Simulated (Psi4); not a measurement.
CHAlFO (charge +1): polarizability calculation

- system: CHAlFO, charge +1, SMILES [O+]#[C][AlH][F]
- method: HF/6-311++G(3df,3pd), RHF (Psi4 1.11)

The geometry comes from this level: GFN2-xTB.

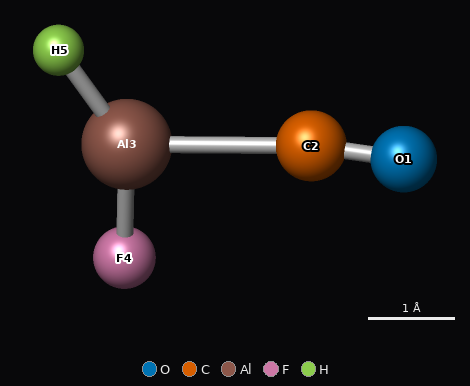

The structure (ball-and-stick view, seen at a tilt; atoms are numbered from 1 in the order of the input). Sticks mark near contacts. Bond lengths as drawn: Al–C 2.20 Å, Al–F 1.62 Å, Al–H 1.49 Å and C–O 1.10 Å.

**Summary**

| quantity | value |
| --- | --- |
| outcome | converged |
| total energy | −454.563652 hartree |
| basis functions | 182 |
| HOMO | −20.07 eV |
| LUMO | −5.24 eV |
| hardware | 1 thread of Intel Xeon (Granite Rapids), 12 GiB of memory available, shared host |
| wall time | 13 s |
| peak memory | 0.34 GiB |

**Notes**

Settings chosen away from the usual ones: orbital_optimizer_package set to ooo; scf_initial_accelerator set to none.

**Input file (calc.dat)**
```
memory 1600 mb

molecule m {
  1 1
  O      0.875470    -1.765280     1.316800
  C      0.590070    -0.886690     0.714870
  Al    -0.292060     0.719910    -0.510680
  F     -1.742320     0.033220    -0.702740
  H      0.568840     1.898850    -0.818240
}

set basis 6-311++G(3df,3pd)
set orbital_optimizer_package ooo
set scf_initial_accelerator none

properties("hf", properties=['dipole_polarizabilities'])
print_variables()
```

Command:
```bash
psi4 -n 1 calc.dat calc.out
```

**Log**
```
Psi4 1.11 release

   => Loading Basis Set <=

    Name: 6-311++G(3DF,3PD)
    Role: ORBITAL
    Keyword: BASIS

         ---------------------------------------------------------
                                   SCF
                              RHF Reference
                        1 Threads,   1525 MiB Core
         ---------------------------------------------------------

  ==> Geometry <==

    Molecular point group: c1
    Full point group: C1

    Geometry (in Angstrom), charge = 1, multiplicity = 1:

       Center              X                  Y                   Z               Mass
    ------------   -----------------  -----------------  -----------------  -----------------
         O            1.133187202182    -1.539805695029     1.294314395973    15.994914619570
         C            0.847787202182    -0.661215695029     0.692384395973    12.000000000000
         AL          -0.034342797818     0.945384304971    -0.533165604027    26.981538530000
         F           -1.484602797818     0.258694304971    -0.725225604027    18.998403162730
         H            0.826557202182     2.124324304971    -0.840725604027     1.007825032230

  Running in c1 symmetry.

  Rotational constants: A =      0.53339  B =      0.10268  C =      0.08610 [cm^-1]
  Rotational constants: A =  15990.52638  B =   3078.18763  C =   2581.29360 [MHz]
  Nuclear repulsion =  125.006586218126358

  Charge       = 1
  Multiplicity = 1
  Electrons    = 36
  Nalpha       = 18
  Nbeta        = 18

  ==> Algorithm <==

  SCF Algorithm Type is DF.
  DIIS enabled.
  MOM disabled.
  Fractional occupation disabled.
  Guess Type is SAD.
  Energy threshold   = 1.00e-06
  Density threshold  = 1.00e-06
  Integral threshold = 1.00e-12

  ==> Primary Basis <==

  Basis Set: 6-311++G(3DF,3PD)
    Blend: 6-311++G(3DF,3PD)
    Number of shells: 64
    Number of basis functions: 182
    Number of Cartesian functions: 207
    Spherical Harmonics?: true
    Max angular momentum: 3

   => Loading Basis Set <=

    Name: (6-311++G(3DF,3PD) AUX)
    Role: JKFIT
    Keyword: DF_BASIS_SCF

  ==> Integral Setup <==

  DFHelper Memory: AOs need 0.123 GiB; user supplied 1.118 GiB.
  SCF_SUBTYPE=INCORE selected. In-core MEM_DF algorithm will be used.
  Using in-core AOs.

  ==> MemDFJK: Density-Fitted J/K Matrices <==

    J tasked:                   Yes
    K tasked:                   Yes
    wK tasked:                   No
    Memory [MiB]:              1144
    Algorithm:                 Core
    Schwarz Cutoff:           1E-12
    Mask sparsity (%):       7.8312
    Fitting Condition:        1E-10

   => Auxiliary Basis Set <=

  Basis Set: (6-311++G(3DF,3PD) AUX)
    Blend: AUG-CC-PVTZ-JKFIT
    Number of shells: 146
    Number of basis functions: 504
    Number of Cartesian functions: 628
    Spherical Harmonics?: true
    Max angular momentum: 4

  Minimum eigenvalue in the overlap matrix is 3.4726135730E-04.
  Reciprocal condition number of the overlap matrix is 4.9404183198E-05.
    Using symmetric orthogonalization.

  ==> Pre-Iterations <==

  SCF Guess: Superposition of Atomic Densities via on-the-fly atomic UHF (no occupation information).

   -------------------------
    Irrep   Nso     Nmo
   -------------------------
     A        182     182
   -------------------------
    Total     182     182
   -------------------------

  ==> Iterations <==

                           Total Energy        Delta E     RMS |[F,P]|

   @DF-RHF iter SAD:  -453.38094594365725   -4.53381e+02   0.00000e+00
   @DF-RHF iter   1:  -454.46288231683218   -4.54463e+02   2.74121e-03 ADIIS+DIIS
   @DF-RHF iter   2:  -454.51646136165414   -5.35790e-02   2.15865e-03 EDIIS+DIIS
   @DF-RHF iter   3:  -454.56275154272294   -4.62902e-02   2.26060e-04 ADIIS+DIIS
   @DF-RHF iter   4:  -454.56347638274121   -7.24840e-04   1.14911e-04 ADIIS+DIIS
   @DF-RHF iter   5:  -454.56363928605379   -1.62903e-04   2.23136e-05 DIIS
   @DF-RHF iter   6:  -454.56365086191181   -1.15759e-05   6.12159e-06 DIIS
   @DF-RHF iter   7:  -454.56365196616946   -1.10426e-06   1.85631e-06 DIIS
   @DF-RHF iter   8:  -454.56365210060426   -1.34435e-07   9.00897e-07 Converged
  Energy and wave function converged.

  ==> Post-Iterations <==

    Orbital Energies [Eh]
    ---------------------

    Doubly Occupied:

       1A    -58.781081     2A    -26.481592     3A    -20.937208
       4A    -11.636774     5A     -5.187784     6A     -3.504267
       7A     -3.502974     8A     -3.501646     9A     -1.794251
      10A     -1.766859    11A     -1.060182    12A     -0.937765
      13A     -0.900580    14A     -0.900300    15A     -0.884015
      16A     -0.845487    17A     -0.841455    18A     -0.737646

    Virtual:

      19A     -0.192518    20A     -0.148401    21A     -0.119836
      22A     -0.091537    23A     -0.084588    24A     -0.078837
      25A     -0.057828    26A     -0.048349    27A     -0.032700
      28A     -0.006401    29A     -0.006080    30A     -0.000532
      31A      0.001434    32A      0.027807    33A      0.047795
      34A      0.068385    35A      0.082794    36A      0.097578
      37A      0.119687    38A      0.124620    39A      0.127939
      40A      0.171110    41A      0.175415    42A      0.179777
      43A      0.194485    44A      0.221494    45A      0.223438
      46A      0.241126    47A      0.251132    48A      0.252466
      49A      0.287271    50A      0.321636    51A      0.330176
      52A      0.360169    53A      0.381884    54A      0.437096
      55A      0.438539    56A      0.452139    57A      0.460067
      58A      0.509299    59A      0.547222    60A      0.571964
      61A      0.572577    62A      0.585312    63A      0.623077
      64A      0.672588    65A      0.685967    66A      0.703157
      67A      0.710711    68A      0.748015    69A      0.766873
      70A      0.772477    71A      0.844091    72A      0.873885
      73A      0.877411    74A      0.911018    75A      0.930012
      76A      0.938125    77A      1.001935    78A      1.015107
      79A      1.038763    80A      1.045562    81A      1.048066
      82A      1.166984    83A      1.178655    84A      1.275529
      85A      1.288047    86A      1.319240    87A      1.394092
      88A      1.402486    89A      1.415017    90A      1.445632
      91A      1.491013    92A      1.563311    93A      1.573385
      94A      1.623848    95A      1.727082    96A      1.819088
      97A      1.865302    98A      1.871246    99A      1.982059
     100A      1.992526   101A      2.004750   102A      2.132616
     103A      2.307480   104A      2.431559   105A      2.700723
     106A      2.777196   107A      2.780623   108A      2.785476
     109A      2.823022   110A      2.850921   111A      2.894406
     112A      2.912630   113A      2.923853   114A      2.945061
     115A      3.022744   116A      3.070379   117A      3.110454
     118A      3.201191   119A      3.246342   120A      3.246812
     121A      3.333334   122A      3.489901   123A      3.543606
     124A      3.624314   125A      3.637568   126A      3.689820
     127A      3.968008   128A      4.047664   129A      4.377539
     130A      4.400522   131A      4.425538   132A      4.860062
     133A      4.880746   134A      4.999749   135A      5.038210
     136A      5.065080   137A      5.176507   138A      5.176532
     139A      5.323177   140A      5.498303   141A      5.523680
     142A      5.697692   143A      5.703254   144A      5.920184
     145A      6.110781   146A      6.523240   147A      6.533308
     148A      6.769393   149A      6.829875   150A      6.883790
     151A      6.961487   152A      6.964078   153A      6.980059
     154A      7.002926   155A      7.075876   156A      7.090034
     157A      7.095337   158A      7.155222   159A      7.371349
     160A      7.424305   161A      7.477597   162A      8.457701
     163A      8.535781   164A      8.593229   165A      8.624347
     166A      8.825084   167A      9.114505   168A      9.622273
     169A     14.678257   170A     14.687808   171A     15.208805
     172A     15.213657   173A     15.508328   174A     19.985606
     175A     19.997393   176A     20.083546   177A     20.121784
     178A     20.155187   179A     26.012399   180A     51.959872
     181A     68.720579   182A    123.554747

    Final Occupation by Irrep:
              A
    DOCC [    18 ]
    NA   [    18 ]
    NB   [    18 ]

  @DF-RHF Final Energy:  -454.56365210060130

   => Energetics <=

    Nuclear Repulsion Energy =            125.0065862181263583
    One-Electron Energy =                -870.7367480419400181
    Two-Electron Energy =                 291.1665097232123571
    Total Energy =                       -454.5636521006013027

Computation Completed

Properties will be evaluated at   0.000000,   0.000000,   0.000000 [a0]

Properties computed using the HF density matrix

 Multipole Moments:

 ------------------------------------------------------------------------------------
     Multipole            Electronic (a.u.)      Nuclear  (a.u.)        Total (a.u.)
 ------------------------------------------------------------------------------------

 L = 1.  Multiply by 2.5417464519 to convert [e a0] to [Debye]
 Dipole X            :         -0.9716073            2.2126737            1.2410664
 Dipole Y            :          0.0292266            0.8632822            0.8925088
 Dipole Z            :         -0.4041258            0.3966774           -0.0074484
 Magnitude           :                                                    1.5286835

 ------------------------------------------------------------------------------------

         ---------------------------------------------------------
                       CPSCF Linear Response Solver
         ---------------------------------------------------------

   ==> Requested Responses <==

    Dipole polarizabilities

   ==> Coupled-Perturbed RHF Solver <==

    Maxiter             =         100
    Convergence         =   1.000E-06
    Number of equations =           3
   -----------------------------------------------------
     Iter   Residual RMS      Max RMS  Remain  Time [s]
   -----------------------------------------------------
    Guess      2.052e+00    2.083e+00       3         1
        1      9.442e-01    1.097e+00       3         1
        2      3.076e-01    3.273e-01       3         2
        3      7.911e-02    8.064e-02       3         3
        4      2.294e-02    2.989e-02       3         3
        5      7.320e-03    8.559e-03       3         4
        6      1.728e-03    2.137e-03       3         4
        7      4.389e-04    5.215e-04       3         5
        8      1.398e-04    1.537e-04       3         5
        9      5.485e-05    6.162e-05       3         6
       10      1.795e-05    2.037e-05       3         7
       11      6.068e-06    8.667e-06       3         7
       12      1.703e-06    2.615e-06       3         8
       13      4.303e-07    5.044e-07       0         9
   -----------------------------------------------------

    Solver has converged.

   ==> Response Properties <==

    => Dipole polarizabilities <=

              X          Y          Z
    ----- ---------- ---------- ----------
      X     24.72611   -1.25065    1.83200
      Y     -1.25065   29.43349   -4.68763
      Z      1.83200   -4.68763   25.13405

	total time  =         12 seconds =       0.20 minutes

  Variable Map:
  ----------------------------------------------------------------------------
  "CURRENT ENERGY"           =>    -454.563652100601
  "CURRENT REFERENCE ENERGY" =>    -454.563652100601
  "DIPOLE POLARIZABILITY XX" =>      24.726110796855
  "DIPOLE POLARIZABILITY XY" =>      -1.250645169473
  "DIPOLE POLARIZABILITY XZ" =>       1.831995941664
  "DIPOLE POLARIZABILITY YX" =>      -1.250646468314
  "DIPOLE POLARIZABILITY YY" =>      29.433491382531
  "DIPOLE POLARIZABILITY YZ" =>      -4.687634120012
  "DIPOLE POLARIZABILITY ZX" =>       1.831996651266
  "DIPOLE POLARIZABILITY ZY" =>      -4.687634486605
  "DIPOLE POLARIZABILITY ZZ" =>      25.134048750504
  "HF KINETIC ENERGY"        =>     454.293936684998
  "HF POTENTIAL ENERGY"      =>    -908.857588785599
  "HF TOTAL ENERGY"          =>    -454.563652100601
  "HF VIRIAL RATIO"          =>       2.000593702433
  "NUCLEAR REPULSION ENERGY" =>     125.006586218126
  "ONE-ELECTRON ENERGY"      =>    -870.736748041940
  "SCF ITERATION ENERGY"     =>    -454.563652100601
  "SCF ITERATIONS"           =>       8.000000000000
  "SCF TOTAL ENERGY"         =>    -454.563652100601
  "TWO-ELECTRON ENERGY"      =>     291.166509723212

  Array Variable Map:
  ----------------------------------------------------------------------------
  "HF DIPOLE"                =>       1.241066406860 ... -0.007448401500 1 by 3
  "SCF DIPOLE"               =>       1.241066406860 ... -0.007448401500 1 by 3
  "SCF TOTAL ENERGIES"       =>    -454.563652100601 ... -454.563652100601 1 by 1

    Psi4 run time: 0:00:11.52
```

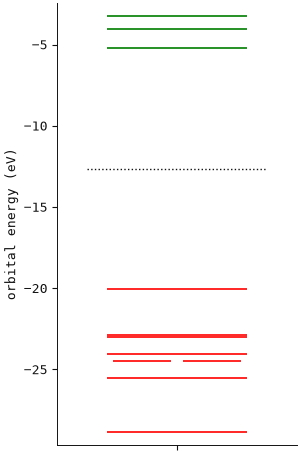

Orbital energies near the frontier; the dotted line parts filled from empty levels, and levels within 0.02 eV of each other stand side by side. Highest filled −20.07 eV, lowest empty −5.24 eV, 14.83 eV apart.
